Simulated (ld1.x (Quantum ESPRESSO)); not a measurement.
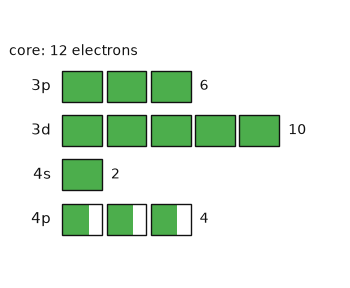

**Figure 1.** The valence shells of the reference configuration: a box for each of the 2l + 1 orbitals, shaded by the share of the shell that is filled, with the electron count at the right.

# Run report: Kr, pseudopotential generation (part 1 of 2)

Krypton (Kr, Z = 36), core [Ne] 3s2, reference valence 3p6 3d10 4s2 4p4 (an ion of charge +2), valence charge 24. Computed at this level: TM potential, PBE, scalar-relativistic, made with ld1.x (Quantum ESPRESSO) 7.5.

Input file:
```
 &input
   title='Kr', zed=36., rel=1, dft='PBE', iswitch=3,
   config='[Ar] 3d10 4s2 4p4',
   nld=3, rlderiv=1.25, eminld=-18.0, emaxld=5.0, deld=0.04
 /
 &inputp
   pseudotype=2, tm=.true., lloc=2,
   nlcc=.true., new_core_ps=.true., rcore=0.55,
   file_pseudopw='Kr.UPF', file_wfcaegen='ae.wfc', file_wfcncgen='nc.wfc', file_beta='beta', file_chi='chi'
 /
3
4S  1  0   2.00   0.00  1.15  1.15  0.0
3P  2  1   6.00   0.00  0.80  0.80  0.0
3D  3  2  10.00   0.00  0.95  0.95  0.0
 &test
   configts(1)='3p6 3d10 4s2 4p4'
 /
```

Input of the test run:
```
 &input
   title='Kr', zed=36., rel=1, dft='PBE', iswitch=2,
   config='[Ar] 3d10 4s2 4p4'
 /
 &test
   file_pseudo='Kr.UPF', nconf=8,
   configts(1)='3p6 3d10 4s2 4p4',
   configts(2)='3p6 3d10 4s2 4p6',
   configts(3)='3p6 3d10 4s2 4p5',
   configts(4)='3p6 3d10 4s2 4p3',
   configts(5)='3p6 3d10 4s1 4p6',
   configts(6)='3p6 3d9 4s2 4p6',
   configts(7)='3p6 3d10 4s2 4p2',
   configts(8)='3p6 3d10 4s2 4p5.5'
 /
```

Run as:
```bash
ld1.x < Kr.in > Kr.out
```

Log:
```
     Program LD1 v.7.5
     --------------------------- All-electron run ----------------------------

     Kr
     scalar relativistic calculation

     atomic number is 36.00
     dft =PBE   lsd =0 sic =0 latt =0  beta=0.20 tr2=1.0E-14
     Exchange-correlation= PBE
                           (   1   4   3   4   0   0   0)
     mesh =1217 r(mesh) = 101.13751 a.u. xmin = -7.00 dx = 0.01250
     1 Ry =  13.60569312 eV, c = 137.03599908

     n l     nl                  e(Ry)          e(Ha)          e(eV)
     1 0     1S 1( 2.00)     -1042.5501      -521.2750    -14184.6164
     2 0     2S 1( 2.00)      -138.9252       -69.4626     -1890.1739
     2 1     2P 1( 6.00)      -123.0517       -61.5258     -1674.2036
     3 0     3S 1( 2.00)       -21.2736       -10.6368      -289.4419
     3 1     3P 1( 6.00)       -16.2179        -8.1089      -220.6556
     3 2     3D 1(10.00)        -7.8519        -3.9259      -106.8301
     4 0     4S 1( 2.00)        -3.3866        -1.6933       -46.0776
     4 1     4P 1( 4.00)        -2.2769        -1.1384       -30.9782

     final scf error:  2.7E-16 reached in  37 iterations

     Etot =   -5577.634126 Ry,   -2788.817063 Ha,  -75887.578271 eV

     Ekin =    5705.416248 Ry,    2852.708124 Ha,   77626.142613 eV
     Encl =  -13391.538105 Ry,   -6695.769052 Ha, -182201.157901 eV
     Eh   =    2299.875489 Ry,    1149.937744 Ha,   31291.400121 eV
     Exc  =    -191.387758 Ry,     -95.693879 Ha,   -2603.963103 eV

     normalization and overlap integrals

     s(1S/1S) =  1.000000  <r> =   0.0415  <r2> =    0.0023  r(max) =   0.0271
     s(2S/2S) =  1.000000  <r> =   0.1835  <r2> =    0.0397  r(max) =   0.1540
     s(2P/2P) =  1.000000  <r> =   0.1601  <r2> =    0.0314  r(max) =   0.1229
     s(3S/3S) =  1.000000  <r> =   0.5301  <r2> =    0.3230  r(max) =   0.4684
     s(3P/3P) =  1.000000  <r> =   0.5403  <r2> =    0.3415  r(max) =   0.4625
     s(3D/3D) =  1.000000  <r> =   0.5546  <r2> =    0.3787  r(max) =   0.4133
     s(4S/4S) =  1.000000  <r> =   1.5012  <r2> =    2.5585  r(max) =   1.3218
     s(4P/4P) =  1.000000  <r> =   1.7379  <r2> =    3.4629  r(max) =   1.4792

     ------------------------ End of All-electron run ------------------------

     --------------------- Generating NC pseudopotential ---------------------

      Generating local pot.: lloc=2, matching radius rcloc =   0.9500

      Computing core charge for nlcc:

       r > 0.55 : true rho core
      Core charge pseudized with two Bessel functions
      Integrated core pseudo-charge :   6.99

      Wfc   4S  rcut= 1.152  Using Troullier-Martins method

      Wfc   3P  rcut= 0.792  Using Troullier-Martins method

     ------------------- End of pseudopotential generation -------------------

     --------------------------- All-electron run ----------------------------

     Kr
     scalar relativistic calculation

     atomic number is 36.00
     dft =PBE   lsd =0 sic =0 latt =0  beta=0.20 tr2=1.0E-14
     Exchange-correlation= PBE
                           (   1   4   3   4   0   0   0)
     mesh =1217 r(mesh) = 101.13751 a.u. xmin = -7.00 dx = 0.01250
     1 Ry =  13.60569312 eV, c = 137.03599908

     n l     nl                  e(Ry)          e(Ha)          e(eV)
     1 0     1S 1( 2.00)     -1042.5501      -521.2750    -14184.6164
     2 0     2S 1( 2.00)      -138.9252       -69.4626     -1890.1739
     2 1     2P 1( 6.00)      -123.0517       -61.5258     -1674.2036
     3 0     3S 1( 2.00)       -21.2736       -10.6368      -289.4419
     3 1     3P 1( 6.00)       -16.2179        -8.1089      -220.6556
     3 2     3D 1(10.00)        -7.8519        -3.9259      -106.8301
     4 0     4S 1( 2.00)        -3.3866        -1.6933       -46.0776
     4 1     4P 1( 4.00)        -2.2769        -1.1384       -30.9782

     final scf error:  2.7E-16 reached in  37 iterations

     Etot =   -5577.634126 Ry,   -2788.817063 Ha,  -75887.578271 eV

     Ekin =    5705.416248 Ry,    2852.708124 Ha,   77626.142613 eV
     Encl =  -13391.538105 Ry,   -6695.769052 Ha, -182201.157901 eV
     Eh   =    2299.875489 Ry,    1149.937744 Ha,   31291.400121 eV
     Exc  =    -191.387758 Ry,     -95.693879 Ha,   -2603.963103 eV

     normalization and overlap integrals

     s(1S/1S) =  1.000000  <r> =   0.0415  <r2> =    0.0023  r(max) =   0.0271
     s(2S/2S) =  1.000000  <r> =   0.1835  <r2> =    0.0397  r(max) =   0.1540
     s(2P/2P) =  1.000000  <r> =   0.1601  <r2> =    0.0314  r(max) =   0.1229
     s(3S/3S) =  1.000000  <r> =   0.5301  <r2> =    0.3230  r(max) =   0.4684
     s(3P/3P) =  1.000000  <r> =   0.5403  <r2> =    0.3415  r(max) =   0.4625
     s(3D/3D) =  1.000000  <r> =   0.5546  <r2> =    0.3787  r(max) =   0.4133
     s(4S/4S) =  1.000000  <r> =   1.5012  <r2> =    2.5585  r(max) =   1.3218
     s(4P/4P) =  1.000000  <r> =   1.7379  <r2> =    3.4629  r(max) =   1.4792

     ------------------------ End of All-electron run ------------------------

     Computing logarithmic derivative in   1.24951
     Computing logarithmic derivative in   1.24951
     Computing the partial wave expansion
     R is outside the sphere for l=    0 j= 0.00
     R is outside the sphere for l=    1 j= 0.00
       no projector for channel:   2

     ---------------------- Testing the pseudopotential ----------------------

     Kr
     scalar relativistic calculation

     atomic number is 36.00   valence charge is 24.00
     dft =PBE   lsd =0 sic =0 latt =0  beta=0.20 tr2=1.0E-14
     mesh =1217 r(mesh) = 101.13751 xmin = -7.00 dx = 0.01250

     n l     nl             e AE (Ry)        e PS (Ry)    De AE-PS (Ry)
     2 1     3P   1( 6.00)      -16.21789      -16.21801        0.00012
     3 2     3D   1(10.00)       -7.85187       -7.85191        0.00004
     1 0     4S   1( 2.00)       -3.38664       -3.38665        0.00001
     3 1     4P   1( 4.00)       -2.27685       -2.17638       -0.10047  !

     eps = 6.5E-15  iter = 22

     Etot =   -5577.634126 Ry,   -2788.817063 Ha,  -75887.578271 eV
     Etotps =  -747.736573 Ry,    -373.868286 Ha,  -10173.474346 eV

     Ekin =     506.620683 Ry,     253.310342 Ha,    6892.925546 eV
     Encl =   -1824.779718 Ry,    -912.389859 Ha,  -24827.392860 eV
     Ehrt =     559.357023 Ry,     279.678511 Ha,    7610.440001 eV
     Ecxc =     -73.953349 Ry,     -36.976675 Ha,   -1006.186575 eV
     (Ecc =      -9.992049 Ry,      -4.996025 Ha,    -135.948753 eV)
     Epseu=      85.018788 Ry,      42.509394 Ha,    1156.739543 eV

     ---------------------- End of pseudopotential test ----------------------
```

Output of the test run (extracts):
```
     ---------------------- Testing the pseudopotential ----------------------

     Kr
     scalar relativistic calculation

     atomic number is 36.00   valence charge is 24.00
     dft =PBE   lsd =0 sic =0 latt =0  beta=0.20 tr2=1.0E-14
     mesh =1217 r(mesh) = 101.13751 xmin = -7.00 dx = 0.01250

     n l     nl             e AE (Ry)        e PS (Ry)    De AE-PS (Ry)
     2 1     3P   1( 6.00)      -16.21789      -16.21801        0.00012
     3 2     3D   1(10.00)       -7.85187       -7.85191        0.00004
     1 0     4S   1( 2.00)       -3.38664       -3.38665        0.00001
     3 1     4P   1( 4.00)       -2.27685       -2.17638       -0.10047  !

     eps = 6.4E-15  iter = 22

     Etot =   -5577.634126 Ry,   -2788.817063 Ha,  -75887.578271 eV
     Etotps =  -747.736573 Ry,    -373.868286 Ha,  -10173.474346 eV

     Ekin =     506.620683 Ry,     253.310342 Ha,    6892.925546 eV
     Encl =   -1824.779718 Ry,    -912.389859 Ha,  -24827.392861 eV
     Ehrt =     559.357023 Ry,     279.678511 Ha,    7610.440001 eV
     Ecxc =     -73.953349 Ry,     -36.976675 Ha,   -1006.186575 eV
     (Ecc =      -9.992049 Ry,      -4.996025 Ha,    -135.948753 eV)
     Epseu=      85.018788 Ry,      42.509394 Ha,    1156.739543 eV

     ---------------------- End of pseudopotential test ----------------------

     ---------------------- Testing the pseudopotential ----------------------

     Kr
     scalar relativistic calculation

     atomic number is 36.00   valence charge is 24.00
     dft =PBE   lsd =0 sic =0 latt =0  beta=0.20 tr2=1.0E-14
     mesh =1217 r(mesh) = 101.13751 xmin = -7.00 dx = 0.01250

     n l     nl             e AE (Ry)        e PS (Ry)    De AE-PS (Ry)
     2 1     3P   1( 6.00)      -14.34626      -14.40318        0.05692  !
     3 2     3D   1(10.00)       -5.98293       -6.03995        0.05702  !
     1 0     4S   1( 2.00)       -1.69406       -1.72038        0.02632  !
     3 1     4P   1( 6.00)       -0.67967       -0.61443       -0.06524  !

     eps = 6.7E-15  iter = 25

     Etot =   -5580.534668 Ry,   -2790.267334 Ha,  -75927.042157 eV
     Etotps =  -750.469869 Ry,    -375.234935 Ha,  -10210.662740 eV
     dEtot_ae =      -2.900542 Ry
     dEtot_ps =      -2.733297 Ry,   Delta E=      -0.167246 Ry

     Ekin =     508.815266 Ry,     254.407633 Ha,    6922.784372 eV
     Encl =   -1868.662752 Ry,    -934.331376 Ha,  -25424.451949 eV
     Ehrt =     599.793520 Ry,     299.896760 Ha,    8160.606566 eV
     Ecxc =     -75.661809 Ry,     -37.830905 Ha,   -1029.431356 eV
     (Ecc =      -9.992049 Ry,      -4.996025 Ha,    -135.948753 eV)
     Epseu=      85.245905 Ry,      42.622953 Ha,    1159.829628 eV

     ---------------------- End of pseudopotential test ----------------------

     ---------------------- Testing the pseudopotential ----------------------

     Kr
     scalar relativistic calculation

     atomic number is 36.00   valence charge is 24.00
     dft =PBE   lsd =0 sic =0 latt =0  beta=0.20 tr2=1.0E-14
     mesh =1217 r(mesh) = 101.13751 xmin = -7.00 dx = 0.01250

     n l     nl             e AE (Ry)        e PS (Ry)    De AE-PS (Ry)
     2 1     3P   1( 6.00)      -15.22171      -15.25040        0.02870  !
     3 2     3D   1(10.00)       -6.85744       -6.88616        0.02872  !
     1 0     4S   1( 2.00)       -2.49759       -2.50849        0.01090  !
     3 1     4P   1( 5.00)       -1.43677       -1.35237       -0.08440  !

     eps = 7.9E-15  iter = 19

     Etot =   -5579.484464 Ry,   -2789.742232 Ha,  -75912.753404 eV
     Etotps =  -749.494607 Ry,    -374.747304 Ha,  -10197.393620 eV
     dEtot_ae =      -1.850338 Ry
     dEtot_ps =      -1.758034 Ry,   Delta E=      -0.092304 Ry

     Ekin =     507.963954 Ry,     253.981977 Ha,    6911.201682 eV
     Encl =   -1848.228822 Ry,    -924.114411 Ha,  -25146.434178 eV
     Ehrt =     580.457774 Ry,     290.228887 Ha,    7897.530340 eV
     Ecxc =     -74.874759 Ry,     -37.437379 Ha,   -1018.722989 eV
     (Ecc =      -9.992049 Ry,      -4.996025 Ha,    -135.948753 eV)
     Epseu=      85.187246 Ry,      42.593623 Ha,    1159.031525 eV

     ---------------------- End of pseudopotential test ----------------------

     ---------------------- Testing the pseudopotential ----------------------

     Kr
     scalar relativistic calculation

     atomic number is 36.00   valence charge is 24.00
     dft =PBE   lsd =0 sic =0 latt =0  beta=0.20 tr2=1.0E-14
     mesh =1217 r(mesh) = 101.13751 xmin = -7.00 dx = 0.01250

     n l     nl             e AE (Ry)        e PS (Ry)    De AE-PS (Ry)
     2 1     3P   1( 6.00)      -17.31683      -17.28609       -0.03075  !
     3 2     3D   1(10.00)       -8.94814       -8.91722       -0.03092  !
     1 0     4S   1( 2.00)       -4.34396       -4.33651       -0.00744  !
     3 1     4P   1( 3.00)       -3.18413       -3.07004       -0.11409  !

     eps = 7.1E-15  iter = 27

     Etot =   -5574.909222 Ry,   -2787.454611 Ha,  -75850.504059 eV
     Etotps =  -745.118650 Ry,    -372.559325 Ha,  -10137.855698 eV
     dEtot_ae =       2.724904 Ry
     dEtot_ps =       2.617922 Ry,   Delta E=       0.106982 Ry

     Ekin =     504.781941 Ry,     252.390970 Ha,    6867.908179 eV
     Encl =   -1798.774090 Ry,    -899.387045 Ha,  -24473.568261 eV
     Ehrt =     537.085078 Ry,     268.542539 Ha,    7307.414754 eV
     Ecxc =     -72.931406 Ry,     -36.465703 Ha,    -992.282326 eV
     (Ecc =      -9.992049 Ry,      -4.996025 Ha,    -135.948753 eV)
     Epseu=      84.719826 Ry,      42.359913 Ha,    1152.671955 eV

     ---------------------- End of pseudopotential test ----------------------

     ---------------------- Testing the pseudopotential ----------------------

     Kr
     scalar relativistic calculation

     atomic number is 36.00   valence charge is 24.00
     dft =PBE   lsd =0 sic =0 latt =0  beta=0.20 tr2=1.0E-14
     mesh =1217 r(mesh) = 101.13751 xmin = -7.00 dx = 0.01250

     n l     nl             e AE (Ry)        e PS (Ry)    De AE-PS (Ry)
     2 1     3P   1( 6.00)      -15.33588      -15.37204        0.03616  !
     3 2     3D   1(10.00)       -6.96982       -7.00731        0.03749  !
     1 0     4S   1( 1.00)       -2.55573       -2.57946        0.02373  !
     3 1     4P   1( 6.00)       -1.48383       -1.40399       -0.07984  !

     eps = 1.9E-15  iter = 20

     Etot =   -5578.418116 Ry,   -2789.209058 Ha,  -75898.244998 eV
     Etotps =  -748.328772 Ry,    -374.164386 Ha,  -10181.531633 eV
     dEtot_ae =      -0.783990 Ry
     dEtot_ps =      -0.592200 Ry,   Delta E=      -0.191790 Ry

     Ekin =     510.841647 Ry,     255.420824 Ha,    6950.354687 eV
     Encl =   -1846.503822 Ry,    -923.251911 Ha,  -25122.964352 eV
     Ehrt =     578.094099 Ry,     289.047050 Ha,    7865.370911 eV
     Ecxc =     -74.789948 Ry,     -37.394974 Ha,   -1017.569082 eV
     (Ecc =      -9.992049 Ry,      -4.996025 Ha,    -135.948753 eV)
     Epseu=      84.029251 Ry,      42.014626 Ha,    1143.276204 eV

     ---------------------- End of pseudopotential test ----------------------
```

(Continued in part 2.) Outcome of the run: generated, with a ghost state; the pseudo-atom misses its reference levels by up to 1.37 eV (4p, which has no pseudo-wave of its own).

Timing: the run behind this took 1.9 s (wall time) on one thread (processor not recorded).
